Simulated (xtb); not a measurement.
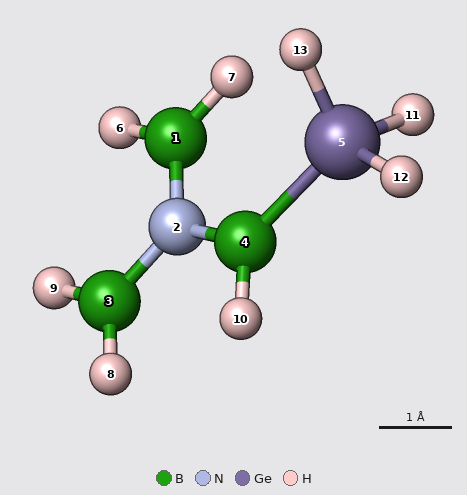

The structure as given in the input (ball-and-stick view, seen at a tilt; atoms are numbered from 1 in the order of the input). Sticks mark near contacts.

## GeB3NH8: molecular dynamics

System: GeB3NH8.
Method: GFN1-xTB (xtb 6.7.1).

The starting geometry was optimised with GFN1-xTB.

The input (coord)
```
$coord
     -0.071582825601      3.038981964578      0.021146035335  b
     -1.439139827470      0.728149270341      0.488815456657  n
     -4.028140207252      0.878288010942      1.385074763044  b
     -0.278318863635     -1.731423767166      0.081050353485  b
      3.334062698938     -2.167950501954     -1.135725400900  ge
     -1.055563218693      5.011761552381      0.368269827167  h
      2.064525791154      2.913938786912     -0.723273776939  h
     -5.167134834348     -1.007167332642      1.761508207070  h
     -4.948795877909      2.887558210212      1.722976691389  h
     -1.598972863091     -3.539381442379      0.514553526474  h
      3.863034835744     -1.083379987248     -3.682773860716  h
      4.029274042927     -4.896790614959     -1.340099281278  h
      5.296770046497     -1.032621943541      0.538496356473  h
$end
```

File detailed.inp
```
$md
   temp=200
   time=0.2
   step=1
   dump=20
   hmass=1
   shake=0
   nvt=false
$end
```

Launched with:
```bash
xtb coord --md -I detailed.inp --gfn 1 -u 0 > xtb.out 2> xtb.err
```

Output
```
* xtb version 6.7.1
   ID    Z sym.   atoms
    1    5 b      1, 3, 4
    2    7 n      2
    3   32 ge     5
    4    1 h      6-13

           -------------------------------------------------
          |                Calculation Setup                |
           -------------------------------------------------

          program call               : xtb coord --md -I detailed.inp --gfn 1 -u 0
          coordinate file            : coord
          omp threads                :                     1

           -------------------------------------------------
          |                 G F N 1 - x T B                 |
           -------------------------------------------------

      * Hamiltonian:
        H0-scaling (s, p, d)           1.850000    2.250000    2.000000
        zeta-weighting                 0.000000
      * Dispersion:
        s8                             2.400000
        a1                             0.630000
        a2                             5.000000
        s9                             0.000000
      * Repulsion:
        kExp                           1.500000
        rExp                           1.000000
      * Coulomb:
        alpha                          2.000000
        third order                    atomic
        anisotropic                    false
      * Halogen bond correction:
        rad-scale                      1.300000
        damping                        0.440000

          ...................................................
          :                      SETUP                      :
          :.................................................:
          :  # basis functions                  42          :
          :  # atomic orbitals                  41          :
          :  # shells                           27          :
          :  # electrons                        26          :
          :  # halogen bonds                     0          :
          :  max. iterations                   250          :
          :  Hamiltonian                  GFN1-xTB          :
          :  restarted?                      false          :
          :  GBSA solvation                  false          :
          :  PC potential                    false          :
          :  electronic temp.          300.0000000     K    :
          :  accuracy                    1.0000000          :
          :  -> integral cutoff          0.2500000E+02      :
          :  -> integral neglect         0.1000000E-07      :
          :  -> SCF convergence          0.1000000E-05 Eh   :
          :  -> wf. convergence          0.2000000E-04 e    :
          :  Broyden damping             0.4000000          :
          :  net charge                          0          :
          :  unpaired electrons                  0          :
          ...................................................

 iter      E             dE          RMSdq      gap      omega  full diag
   1    -13.3898436 -0.133898E+02  0.751E+00    3.89       0.0  T
   2    -13.4739415 -0.840979E-01  0.431E+00    3.16       1.0  T
   3    -13.4610110  0.129305E-01  0.162E+00    2.87       1.0  T
   4    -13.4926775 -0.316664E-01  0.596E-01    2.90       1.0  T
   5    -13.4934591 -0.781601E-03  0.146E-01    3.00       1.0  T
   6    -13.4938122 -0.353183E-03  0.255E-02    2.98       1.1  T
   7    -13.4938195 -0.727745E-05  0.129E-02    2.98       2.2  T
   8    -13.4938210 -0.152763E-05  0.323E-03    2.98       8.6  T
   9    -13.4938211 -0.694110E-07  0.821E-04    2.98      33.8  T
  10    -13.4938211 -0.193814E-08  0.216E-04    2.98     128.3  T
  11    -13.4938211 -0.992856E-09  0.503E-05    2.98     551.6  T
  12    -13.4938211 -0.572165E-11  0.188E-05    2.98    1476.9  T

   *** convergence criteria satisfied after 12 iterations ***

         #    Occupation            Energy/Eh            Energy/eV
      -------------------------------------------------------------
         1        2.0000           -0.7728719             -21.0309
       ...           ...                  ...                  ...
         7        2.0000           -0.5050927             -13.7443
         8        2.0000           -0.5000332             -13.6066
         9        2.0000           -0.4727980             -12.8655
        10        2.0000           -0.4721597             -12.8481
        11        2.0000           -0.4694308             -12.7739
        12        2.0000           -0.4626023             -12.5880
        13        2.0000           -0.4337933             -11.8041 (HOMO)
        14                         -0.3241458              -8.8205 (LUMO)
        15                         -0.2994351              -8.1480
        16                         -0.2382147              -6.4822
        17                         -0.2157767              -5.8716
        18                         -0.2073937              -5.6435
       ...                                ...                  ...
        41                          0.5631495              15.3241
      -------------------------------------------------------------
                  HL-Gap            0.1096475 Eh            2.9837 eV
             Fermi-level           -0.3789696 Eh          -10.3123 eV

 SCC (total)                   0 d,  0 h,  0 min,  0.027 sec
 SCC setup                      ...        0 min,  0.000 sec (  0.546%)
 Dispersion                     ...        0 min,  0.000 sec (  0.276%)
 classical contributions        ...        0 min,  0.000 sec (  0.188%)
 integral evaluation            ...        0 min,  0.009 sec ( 33.410%)
 iterations                     ...        0 min,  0.008 sec ( 28.872%)
 molecular gradient             ...        0 min,  0.010 sec ( 35.861%)
 printout                       ...        0 min,  0.000 sec (  0.810%)

         :::::::::::::::::::::::::::::::::::::::::::::::::::::
         ::                     SUMMARY                     ::
         :::::::::::::::::::::::::::::::::::::::::::::::::::::
         :: total energy             -13.353420594967 Eh    ::
         :: gradient norm              0.000038520095 Eh/a0 ::
         :: HOMO-LUMO gap              2.983659124226 eV    ::
         ::.................................................::
         :: SCC energy               -13.493821114868 Eh    ::
         :: -> electrostatic           0.031815448168 Eh    ::
         :: repulsion energy           0.144815837794 Eh    ::
         :: dispersion energy         -0.004415317893 Eh    ::
         :: halogen bond corr.         0.000000000000 Eh    ::
         :: add. restraining           0.000000000000 Eh    ::
         :: total charge               0.000000000000 e     ::
         :::::::::::::::::::::::::::::::::::::::::::::::::::::

           -------------------------------------------------
          |                Property Printout                |
           -------------------------------------------------

    * Orbital Energies and Occupations

         #    Occupation            Energy/Eh            Energy/eV
      -------------------------------------------------------------
         1        2.0000           -0.7728719             -21.0309
         2        2.0000           -0.6500660             -17.6892
         3        2.0000           -0.6044946             -16.4491
         4        2.0000           -0.5951203             -16.1940
         5        2.0000           -0.5470019             -14.8847
         6        2.0000           -0.5150377             -14.0149
         7        2.0000           -0.5050927             -13.7443
         8        2.0000           -0.5000332             -13.6066
         9        2.0000           -0.4727980             -12.8655
        10        2.0000           -0.4721597             -12.8481
        11        2.0000           -0.4694308             -12.7739
        12        2.0000           -0.4626023             -12.5880
        13        2.0000           -0.4337933             -11.8041 (HOMO)
        14                         -0.3241458              -8.8205 (LUMO)
        15                         -0.2994351              -8.1480
        16                         -0.2382147              -6.4822
        17                         -0.2157767              -5.8716
        18                         -0.2073937              -5.6435
        19                         -0.1701227              -4.6293
        20                         -0.1394965              -3.7959
        21                         -0.1081116              -2.9419
        22                         -0.0914892              -2.4895
        23                         -0.0873383              -2.3766
        24                         -0.0799560              -2.1757
       ...                                ...                  ...
        41                          0.5631495              15.3241
      -------------------------------------------------------------
                  HL-Gap            0.1096475 Eh            2.9837 eV
             Fermi-level           -0.3789696 Eh          -10.3123 eV

  Mulliken/CM5 charges         n(s)   n(p)   n(d)
     1b     0.32036  0.11892   0.969  1.711  0.000
     2n    -0.34210 -0.40194   1.506  3.836  0.000
     3b     0.31117  0.10634   0.975  1.714  0.000
     4b     0.26959  0.12142   1.035  1.695  0.000
     5ge   -0.07624 -0.22493   1.429  2.346  0.301
     6h    -0.07450  0.03904   1.074  0.000  0.000
     7h    -0.06447  0.04708   1.064  0.000  0.000
     8h    -0.07999  0.03305   1.080  0.000  0.000
     9h    -0.08217  0.03087   1.082  0.000  0.000
    10h    -0.06197  0.04803   1.062  0.000  0.000
    11h    -0.03779  0.02971   1.038  0.000  0.000
    12h    -0.04399  0.02281   1.044  0.000  0.000
    13h    -0.03790  0.02960   1.038  0.000  0.000

Wiberg/Mayer (AO) data.
largest (>0.10) Wiberg bond orders for each atom

 ---------------------------------------------------------------------------
     #   Z sym  total        # sym  WBO       # sym  WBO       # sym  WBO
 ---------------------------------------------------------------------------
     1   5 b    3.216 --     2 n    1.168     6 h    0.963     7 h    0.901
     2   7 n    3.504 --     1 b    1.168     4 b    1.140     3 b    1.128
     3   5 b    3.189 --     2 n    1.128     9 h    0.966     8 h    0.965
     4   5 b    3.208 --     2 n    1.140     5 ge   0.969    10 h    0.892
     5  32 ge   4.049 --     4 b    0.969    12 h    0.930    13 h    0.925
                            11 h    0.925
     6   1 h    1.000 --     1 b    0.963
     7   1 h    1.000 --     1 b    0.901
     8   1 h    1.001 --     3 b    0.965
     9   1 h    0.995 --     3 b    0.966
    10   1 h    0.997 --     4 b    0.892
    11   1 h    0.995 --     5 ge   0.925
    12   1 h    0.993 --     5 ge   0.930
    13   1 h    0.996 --     5 ge   0.925
 ---------------------------------------------------------------------------

Topologies differ in total number of bonds
Writing topology from bond orders to xtbtopo.mol

 dipole moment from electron density (au)
     X       Y       Z
  -0.7772   0.3398   0.2630  total (Debye):    2.257

           -------------------------------------------------
          | TOTAL ENERGY              -13.353420594967 Eh   |
          | GRADIENT NORM               0.000038520095 Eh/α |
          | HOMO-LUMO GAP               2.983659124226 eV   |
           -------------------------------------------------
           -------------------------------------------------
          |               Molecular Dynamics                |
           -------------------------------------------------
 trajectories on xtb.trj or xtb.trj.<n>

 MD time /ps        :    0.20
 dt /fs             :    1.00
 SCC accuracy       :    2.00
 temperature /K     :  200.00
 max steps          :   200
 block length (av.) :  5000
 dumpstep(trj) /fs  :   20.00    20
 dumpstep(coords)/fs: 1000.00  1000
 H atoms mass (amu) :     1
 # deg. of freedom  :    39
 SHAKE off
         time (ps)    <Epot>      Ekin   <T>   T     Etot       error
      0    0.00      0.00000   0.0703    0.    0.   -13.28312    0.0000
 average properties
 Epot               :  -13.252972441509627
 Epot (accurate SCC):  -13.317690192440457
 Ekin               :   3.2517411395291775E-002
 Etot               :  -13.220455030114335
 T                  :   526.57415734897836
 normal exit of md()

------------------------------------------------------------------------
------------------------------------------------------------------------
 total:
 *  cpu-time:     0 d,  0 h,  0 min,  3.887 sec
 * ratio c/w:     0.999 speedup
 SCF:
 *  cpu-time:     0 d,  0 h,  0 min,  0.027 sec
 * ratio c/w:     0.993 speedup
 MD:
 *  cpu-time:     0 d,  0 h,  0 min,  3.843 sec
 * ratio c/w:     0.999 speedup
```

Standard error
```
normal termination of xtb
```

Trajectory as extended XYZ (Å, eV, eV/Å), 10 frames, from step=0 to step=9
```
13
Properties=species:S:1:pos:R:3 step=0 time_fs=0.0 energy=-363.36509
B    -0.0379    1.6082    0.0112
N    -0.7616    0.3853    0.2587
B    -2.1316    0.4648    0.7329
B    -0.1473   -0.9162    0.0429
Ge    1.7643   -1.1472   -0.6010
H    -0.5586    2.6521    0.1949
H     1.0925    1.5420   -0.3827
H    -2.7343   -0.5330    0.9322
H    -2.6188    1.5280    0.9118
H    -0.8461   -1.8730    0.2723
H     2.0442   -0.5733   -1.9488
H     2.1322   -2.5913   -0.7091
H     2.8029   -0.5464    0.2850
13
Properties=species:S:1:pos:R:3 step=1 time_fs=20.0 energy=-362.61625
B    -0.0316    1.6311    0.0418
N    -0.8344    0.4354    0.2885
B    -2.2521    0.4190    0.6885
B    -0.1419   -0.8370    0.1048
Ge    1.7948   -1.1558   -0.6175
H    -0.4254    2.6761    0.5464
H     1.0229    1.5824   -0.5546
H    -2.7562   -0.6901    0.7578
H    -2.6846    1.5439    0.9785
H    -0.7426   -1.7613    0.6718
H     2.1564   -1.2348   -2.1475
H     1.7087   -2.5383   -0.3926
H     3.0457   -0.8340    0.0803
13
Properties=species:S:1:pos:R:3 step=2 time_fs=40.0 energy=-362.71674
B    -0.1267    1.6914    0.1667
N    -0.8710    0.4517    0.2157
B    -2.2392    0.4529    0.6691
B     0.0204   -0.7559    0.1970
Ge    1.7894   -1.1967   -0.6265
H    -0.2994    2.7359    0.6596
H     0.8030    1.5999   -0.6334
H    -2.8023   -0.6353    0.5281
H    -2.8074    1.4305    0.8120
H    -0.4599   -1.7938    0.5304
H     1.8350   -0.8504   -2.0626
H     2.2194   -2.6372   -0.3069
H     2.8755   -0.2554   -0.0565
13
Properties=species:S:1:pos:R:3 step=3 time_fs=60.0 energy=-362.37746
B    -0.1488    1.7545    0.1352
N    -0.7391    0.4573    0.2828
B    -2.2023    0.4172    0.5305
B    -0.1240   -0.8240    0.2334
Ge    1.7908   -1.1980   -0.6285
H    -0.8094    2.5125    0.7998
H     0.8995    2.1036   -0.2783
H    -2.8704   -0.5299    0.7413
H    -2.7540    1.4952    0.8856
H    -0.7120   -1.6148    0.9532
H     1.5635   -1.1183   -2.0573
H     2.6296   -2.6014   -0.6478
H     2.8717   -0.1992   -0.2714
13
Properties=species:S:1:pos:R:3 step=4 time_fs=80.0 energy=-362.42645
B    -0.1742    1.7939    0.2031
N    -0.7189    0.4337    0.3335
B    -2.1143    0.4439    0.5312
B     0.0102   -0.9419    0.3050
Ge    1.7593   -1.1783   -0.6340
H    -0.7228    2.8144   -0.0248
H     1.0160    1.6858   -0.1244
H    -2.6716   -0.6751    0.3888
H    -2.7501    1.3442    0.3064
H    -0.7299   -1.8948    0.4997
H     1.5620   -1.1286   -2.1621
H     2.1948   -2.4727   -0.1364
H     2.7900   -0.1653   -0.4470
13
Properties=species:S:1:pos:R:3 step=5 time_fs=100.0 energy=-362.24731
B     0.0519    1.5913    0.1027
N    -0.7270    0.4080    0.4749
B    -2.1994    0.3246    0.3924
B    -0.0096   -0.7373    0.2573
Ge    1.7350   -1.1518   -0.6319
H    -0.7125    2.4858   -0.0704
H     1.1215    1.8582    0.4658
H    -2.6987   -0.5766    0.8770
H    -2.7159    1.4585    0.3680
H    -0.5869   -1.7543    0.4971
H     1.5548   -1.5993   -2.1068
H     2.3450   -2.3880   -0.2465
H     2.9520   -0.2727   -0.5169
13
Properties=species:S:1:pos:R:3 step=6 time_fs=120.0 energy=-361.96074
B     0.0616    1.6350    0.1763
N    -0.7222    0.4397    0.4512
B    -2.2036    0.3800    0.4893
B    -0.1212   -0.8978    0.2904
Ge    1.7504   -1.1358   -0.6391
H    -0.0654    2.4265   -0.6906
H     1.2385    1.3300    0.3672
H    -2.7121   -0.7549    0.7486
H    -2.8042    1.0218   -0.2351
H    -0.8316   -1.9154    0.4907
H     1.3365   -1.4133   -1.9882
H     2.3189   -2.4252    0.1366
H     2.7380   -0.0050   -0.9082
13
Properties=species:S:1:pos:R:3 step=7 time_fs=140.0 energy=-362.16968
B     0.1053    1.5173    0.1229
N    -0.7007    0.3732    0.3905
B    -2.1580    0.3968    0.3993
B    -0.0474   -0.9179    0.2996
Ge    1.7209   -1.1254   -0.6285
H    -0.5803    2.4636   -0.0866
H     1.0374    1.7805    0.7493
H    -2.6839   -0.1494    1.2022
H    -2.7766    1.4188    0.0638
H    -0.7472   -1.8483    0.3987
H     1.5483   -1.8126   -1.9304
H     2.8973   -2.1493   -0.1910
H     2.6003    0.0443   -0.7550
13
Properties=species:S:1:pos:R:3 step=8 time_fs=160.0 energy=-362.09379
B    -0.0399    1.6202    0.2712
N    -0.6818    0.2738    0.2383
B    -2.0327    0.5487    0.5039
B    -0.0531   -1.0540    0.2828
Ge    1.7265   -1.1251   -0.6202
H    -0.5301    2.5550   -0.2871
H     1.1976    1.6431    0.2883
H    -2.8460   -0.3572    0.9291
H    -2.4726    1.3486   -0.2208
H    -0.7089   -1.9833    0.7811
H     1.4384   -1.6989   -2.0690
H     2.6371   -1.8528    0.1447
H     2.1888    0.1803   -1.1397
13
Properties=species:S:1:pos:R:3 step=9 time_fs=180.0 energy=-362.33830
B     0.0297    1.5898    0.1985
N    -0.6872    0.3151    0.2150
B    -2.1648    0.4979    0.4370
B    -0.1103   -0.9716    0.3286
Ge    1.7358   -1.1331   -0.6346
H    -0.6264    2.5314    0.4009
H     1.1060    1.5684    0.6910
H    -2.5006   -0.2890    1.1306
H    -2.7283    1.5654    0.4151
H    -0.7933   -1.8182    0.7965
H     1.8250   -2.2605   -1.6434
H     2.9200   -1.6447    0.1122
H     2.3956    0.1746   -1.0914
```

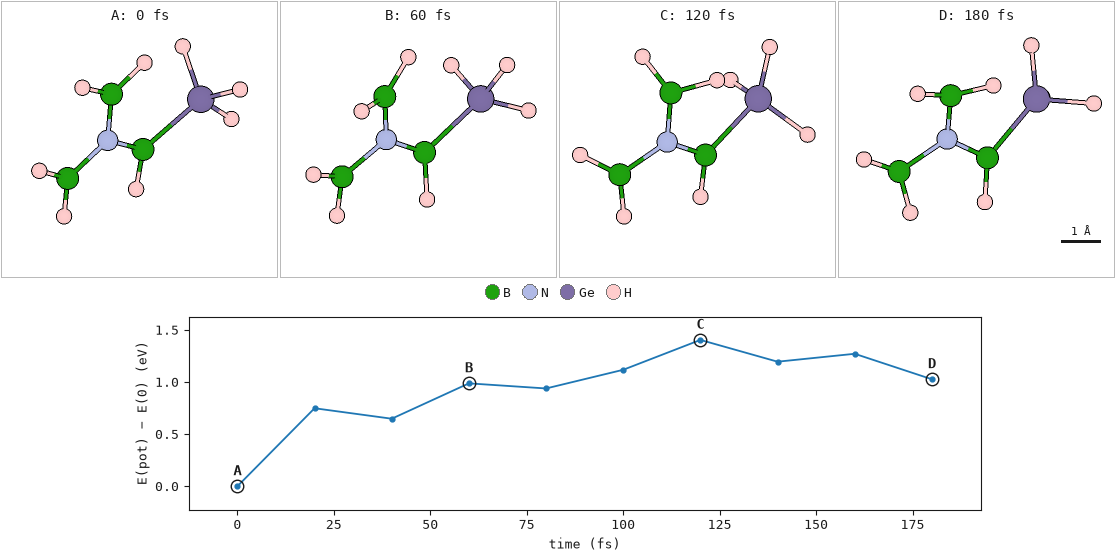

Frames of the molecular dynamics (ball-and-stick, seen at a tilt) above the curves, on which the letters mark them. The trajectory kept here has 10 frames over 180 fs. The potential energy ends 1.027 eV above its first value. After an unweighted best fit of the last frame on the first, the root-mean-square displacement is 0.82 Å, and H13 has moved furthest (1.57 Å).

Summary

- outcome: finished
- trajectory: 10 frames kept, 180 fs
- electrons treated: 26
- potential energy (first step): −13.353421 hartree
- dispersion energy (first step): −0.004415 hartree
- basis functions (first step): 42
- hardware: 1 thread of Intel Xeon @ 2.70GHz, 189 GiB of memory available, shared host
- wall time: 4 s
- peak memory: 0.074 GiB

Remarks

Settings noted for this run: method = gfn1-xtb; task = md; geo = {"prev": "A"}; x = {"md_temperature": 200, "md_time": 0.2, "time_step": 1, "md_dump": 20, "hydrogen_mass": 1, "shake": 0, "nvt": "false"}. So short a trajectory is not equilibrated.
